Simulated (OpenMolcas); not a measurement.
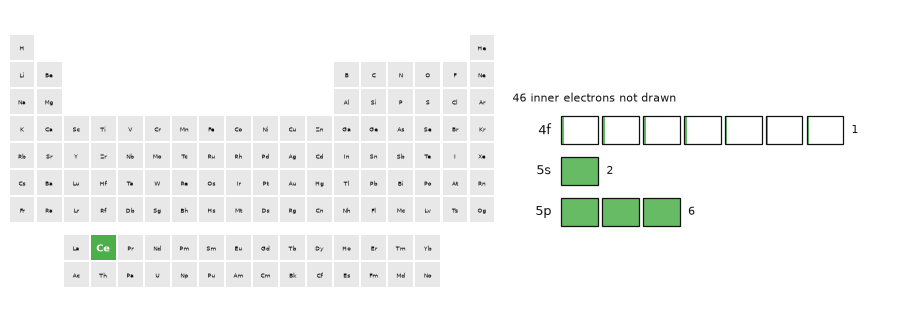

*Left, the place of cerium in the periodic table; right, the outer shells of the leading configuration of the lowest level: a box for each of the 2l + 1 orbitals, shaded by the share of the shell that is filled, with the electron count at the right.*

Multiconfigurational calculation, with input and output: Ce³⁺ complex

Ce³⁺ with 6 ligands (Cl; octahedron, 2.77 Å), neutralised by 6 outer point charges of +0.5 e, whose field is part of the energies. Computed at this level: state-averaged CASSCF, active space 1 electron in the shell 4f, basis ANO-RCC-VDZP on the metal and ANO-RCC-VDZP on the ligands, DKH2 scalar Hamiltonian, spin-orbit coupling by RASSI with atomic mean-field integrals (OpenMolcas).

**Summary**

```
                                 quantity                                                                 value
                                  outcome                                                             converged
      energy of the lowest spin-free term                                                  −11620.29891 hartree
    energy of the lowest spin-orbit level                                                  −11620.30447 hartree
largest spread among components of a term                                                              0.0 cm⁻¹
                                 hardware  1 thread of Arm Neoverse V1, 24 GiB of memory available, shared host
                                wall time                                                                  26 s
                              peak memory                                                               0.6 GiB
```

**Remarks**

To bear in mind: distances are set from ionic radii, not optimised.

**The input**
```
&GATEWAY
Coord
7

Ce 0.0 0.0 0.0
Cl 2.770000 0.000000 0.000000
Cl 0.000000 2.770000 0.000000
Cl -2.770000 0.000000 0.000000
Cl 0.000000 -2.770000 0.000000
Cl 0.000000 0.000000 2.770000
Cl 0.000000 0.000000 -2.770000
Basis=Ce.ANO-RCC-VDZP,Cl.ANO-RCC-VDZP
Group=XYZ
NoMove
AngMom=0.0 0.0 0.0
AMFI
RICD
XField
3 Angstrom 0
5.170000 0.000000 0.000000 0.500000
0.000000 5.170000 0.000000 0.500000
0.000000 0.000000 5.170000 0.500000
&SEWARD
&RASSCF
FileOrb=start.orb
Symmetry=2
Spin=2
nActEl=1 0 0
Inactive=42 39
Ras2=0 7
CIRoot=7 7 1
SDav=7
CIMx=300
Iter=150 100
PrWF=0.3
OrbListing=Nothing
MaxOrb=0
LevShft=1.0
>>> COPY $Project.JobIph JOB001
&RASSI
NrOfJobIphs=1 7
1 2 3 4 5 6 7
IphNames
JOB001
EJob
SpinOrbit
DIPRint=1.0
SOCoupling=1000.0
Subsets=2
Property=9
'ANGMOM' 1 'ANGMOM' 2 'ANGMOM' 3 'MLTPL  1' 1 'MLTPL  1' 2 'MLTPL  1' 3
'AMFI' 1 'AMFI' 2 'AMFI' 3
SOProperty=3
'ANGMOM' 1 'ANGMOM' 2 'ANGMOM' 3
```

The file start.orb holds starting orbitals from an earlier step. A driver script formed the levels outside the program, from RASSI's spin-orbit matrix and the active-space energies, averaged over the components of each term or state.

Run as:
```bash
OMP_NUM_THREADS=1 MOLCAS_MEM=2457 MOLCAS_PROJECT=a pymolcas a.inp > a.log  # once for each step of the input, in one work folder
```

**Output (extracts)**
```
--- SEWARD ---
Basis set label: CE.ANO-RCC...7S6P4D2F1G.

      Electronic valence basis set:
      ------------------
      Associated Effective Charge  58.000000 au
      Associated Actual Charge     58.000000 au
      Nuclear Model: Point charge

      Shell  nPrim  nBasis  Cartesian Spherical Contaminant
         s      25       7        X
         p      22       6        X
         d      15       4                 X
         f      11       2                 X
         g       4       1                 X
                  Relativistic Douglas-Kroll-Hess integrals:
                    - DKH order of Hamiltonian: 2
                    - DKH order of Properties : 0
                  Atomic mean-field integrals
--- RASSCF ---
Wave function specifications:
      -----------------------------

      Number of closed shell electrons         162
      Number of electrons in active shells       1
      Max number of holes in RAS1 space          0
      Max nr of electrons in RAS3 space          0
      Number of inactive orbitals               81
      Number of active orbitals                  7
      Number of secondary orbitals              88
      Spin quantum number                      0.5
      State symmetry                             2
Orbital specifications:
      -----------------------

      Symmetry species                           1   2
                                                ag  au
      Frozen orbitals                            0   0
      Inactive orbitals                         42  39
      Active orbitals                            0   7
      RAS1 orbitals                              0   0
      RAS2 orbitals                              0   7
      RAS3 orbitals                              0   0
      Secondary orbitals                        48  40
      Deleted orbitals                           0   0
      Number of basis functions                 90  86
      Number of CSFs                             7
      Number of root(s) required                 7
      Iter CI   SX   CI       RASSCF       Energy    max ROT     max BLB   max BLB  Level Ln srch  Step   QN
          iter iter root      energy       change     param      element    value   shift minimum  type update
 Nr of preliminary CI iterations:   1
      Total energies have been shifted. Add               -11000.00 au
        1   1   10    0  -619.88805165    0.00E+00  -6.14E-02   42  45 1  1.95E-01*  0.78   0.00    SX    NO
        2   1    9    0  -620.21088679   -3.23E-01*  3.60E-02   42  45 1  1.17E-01*  0.90   0.00    SX    NO
        3   1    9    0  -620.27116915   -6.03E-02* -2.06E-02   42  45 1  6.82E-02*  0.93   0.00    SX    NO
        4   1    8    0  -620.28710476   -1.59E-02*  1.22E-02   42  45 1  4.10E-02*  0.95   0.00    SX    NO
        5   1    8    0  -620.29276701   -5.66E-03* -1.67E-02   42  45 1  2.54E-02*  0.96   2.50    LS   YES
        6   1    8    0  -620.29623409   -3.47E-03*  3.79E-03   17  54 2 -7.36E-03*  0.97   1.18    QN   YES
        7   1    7    0  -620.29673613   -5.02E-04* -2.32E-03   17  54 2 -4.51E-03*  0.97   1.62    LS   YES
        8   1    8    0  -620.29682239   -8.63E-05*  1.19E-03   42  45 1 -3.02E-03*  0.97   1.02    QN   YES
        9   1    7    0  -620.29690052   -7.81E-05* -7.17E-04   17  54 2 -1.44E-03*  0.97   1.61    LS   YES
       10   1    7    0  -620.29691349   -1.30E-05* -4.02E-04   17  57 2 -9.11E-04*  0.97   1.01    QN   YES
       11   1    7    0  -620.29692459   -1.11E-05* -4.28E-04   17  57 2 -5.16E-04*  0.97   2.07    LS   YES
       12   1    7    0  -620.29692845   -3.86E-06* -1.47E-04   33  78 2  5.04E-04*  0.97   0.97    QN   YES
       13   1    6    0  -620.29692982   -1.36E-06*  1.71E-04   42  45 1 -2.68E-04*  0.97   2.17    LS   YES
       14   1    6    0  -620.29693037   -5.53E-07*  3.93E-05    9  63 1 -1.19E-04*  0.97   1.00    QN   YES
       15   1    5    0  -620.29693045   -7.92E-08*  2.66E-05   42  45 1 -3.45E-05   0.97   1.68    LS   YES
       16   1    5    0  -620.29693046   -1.65E-08* -1.01E-05    5  58 2 -4.01E-05   0.97   0.98    QN   YES
       17   1    5    0  -620.29693047   -1.11E-08* -1.00E-05    9  63 1  1.87E-05   0.97   1.96    QN   YES
       18   1    4    0  -620.29693048   -4.48E-09  -3.67E-06   36  60 1 -5.09E-06   0.97   1.14    QN   YES
      Convergence after 18 iterations
       19   1    4    0  -620.29693048   -6.75E-10  -3.67E-06    9  63 1 -3.26E-06   0.97   1.14    QN   YES
      Natural orbitals and occupation numbers for root  1
      sym 2:   0.000000   1.000000   0.000000   0.000000   0.000000   0.000000   0.000000
      Natural orbitals and occupation numbers for root  2
      sym 2:   0.000000   0.000000   0.000000   0.000000   1.000000   0.000000   0.000000
      Natural orbitals and occupation numbers for root  3
      sym 2:  -0.000000  -0.000000   0.000000   0.000000  -0.000000   1.000000   0.000000
::    RASSCF root number  1 Total energy: -11620.29891251
::    RASSCF root number  2 Total energy: -11620.29780899
::    RASSCF root number  3 Total energy: -11620.29780899
::    RASSCF root number  4 Total energy: -11620.29780899
::    RASSCF root number  5 Total energy: -11620.29539129
::    RASSCF root number  6 Total energy: -11620.29539129
::    RASSCF root number  7 Total energy: -11620.29539129
--- RASSI ---
SPIN-FREE ENERGIES:
  (Shifted by EMIN (a.u.) =     -11620.2989125145)

 SF State       Relative EMIN(au)   Rel lowest level(eV)    D:o, cm**(-1)

     1             0.0000000000        0.0000000000              0.0000
     2             0.0011035275        0.0300285120            242.1963
     3             0.0011035275        0.0300285120            242.1963
     4             0.0011035275        0.0300285120            242.1963
     5             0.0035212201        0.0958172801            772.8185
     6             0.0035212201        0.0958172801            772.8185
     7             0.0035212201        0.0958172801            772.8185
     Dipole printing threshold changed to   1.00000000E+00
Eigenvalues of complex Hamiltonian:
   -----------------------------------
  (Shifted by EMIN (a.u.) =     -11620.2989125145)

 SO State       Relative EMIN(au)   Rel lowest level(eV)    D:o, cm**(-1)

     1            -0.0055593339        0.0000000000              0.0000
     2            -0.0055593339        0.0000000000              0.0000
     3            -0.0036332401        0.0524116824            422.7287
     4            -0.0036332401        0.0524116834            422.7287
     5            -0.0036332401        0.0524116834            422.7287
     6            -0.0036332401        0.0524116824            422.7287
     7             0.0051246437        0.2907258430           2344.8621
     8             0.0051246437        0.2907258430           2344.8621
     9             0.0067319681        0.3344633667           2697.6290
    10             0.0067319681        0.3344633657           2697.6290
    11             0.0067319681        0.3344633657           2697.6290
    12             0.0067319681        0.3344633667           2697.6290
    13             0.0081114769        0.3720017137           3000.3962
    14             0.0081114769        0.3720017137           3000.3962
Weights of the five most important spin-orbit-free states for each spin-orbit state.

 SO State  Total energy (au)           Spin-free states, spin, and weights
 -------------------------------------------------------------------------------------------------------
    1        -0.005559       1 0.5  0.4797    3 0.5  0.1734    2 0.5  0.1734    4 0.5  0.1734    6 0.5  0.0000
    2        -0.005559       1 0.5  0.4797    3 0.5  0.1734    2 0.5  0.1734    4 0.5  0.1734    6 0.5  0.0000
    3        -0.003633       5 0.5  0.3528    4 0.5  0.2457    2 0.5  0.2179    6 0.5  0.1058    7 0.5  0.0726
    4        -0.003633       3 0.5  0.3073    7 0.5  0.2816    6 0.5  0.2483    2 0.5  0.0946    4 0.5  0.0669
    5        -0.003633       3 0.5  0.3073    7 0.5  0.2816    6 0.5  0.2483    2 0.5  0.0946    4 0.5  0.0669
    6        -0.003633       5 0.5  0.3528    4 0.5  0.2456    2 0.5  0.2180    6 0.5  0.1058    7 0.5  0.0725
    7         0.005125       1 0.5  0.5203    4 0.5  0.1599    2 0.5  0.1599    3 0.5  0.1599    6 0.5  0.0000
    8         0.005125       1 0.5  0.5203    4 0.5  0.1599    2 0.5  0.1599    3 0.5  0.1599    6 0.5  0.0000
    9         0.006732       5 0.5  0.3123    4 0.5  0.2694    2 0.5  0.2571    6 0.5  0.0839    7 0.5  0.0726
   10         0.006732       3 0.5  0.3494    7 0.5  0.2399    6 0.5  0.2287    2 0.5  0.0970    4 0.5  0.0847
   11         0.006732       3 0.5  0.3494    7 0.5  0.2405    6 0.5  0.2281    2 0.5  0.0975    4 0.5  0.0843
   12         0.006732       5 0.5  0.3123    4 0.5  0.2698    2 0.5  0.2566    6 0.5  0.0845    7 0.5  0.0721
```

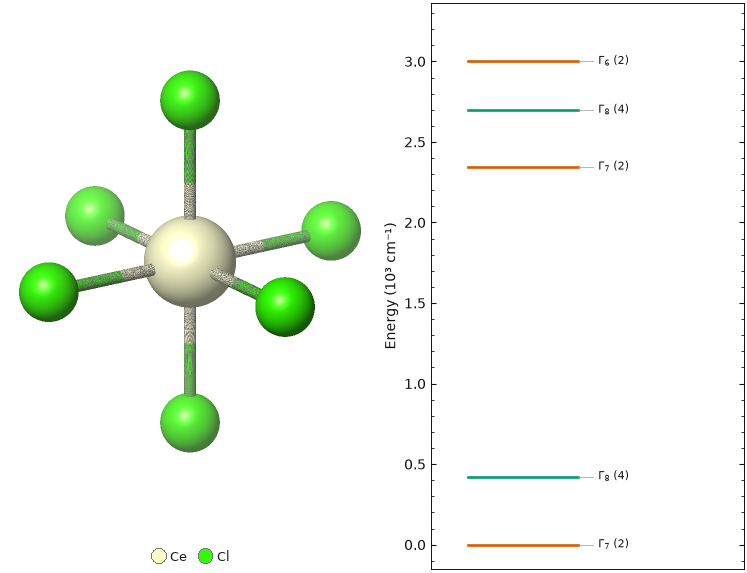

*Ce³⁺ (4f) with 6 ligands, Cl⁻, at 2.77 Å (arrangement: octahedron, Oh), neutralised by outer point charges of +0.5 e, and its levels. Labels give the representation in O, Td, D4 or D3 as the site allows (double group for half-integer spin) where it could be assigned and, in brackets, the degeneracy; spin-free states, where drawn, share the zero of the spin-orbit levels.*

The ground level is Γ₇, a Kramers doublet, 100 % from states of spin multiplicity 2, effective J = 2.52, with |mJ| = 3/2 the largest share (83 %). Its principal g values are 1.34, 1.34 and 1.34, isotropic. The next level lies at 423 cm⁻¹ (Γ₈). The lowest J multiplet spreads over 423 cm⁻¹. The active orbitals hold 99 to 100 % metal character (Löwdin), and the Mulliken charge of the metal is +2.03.
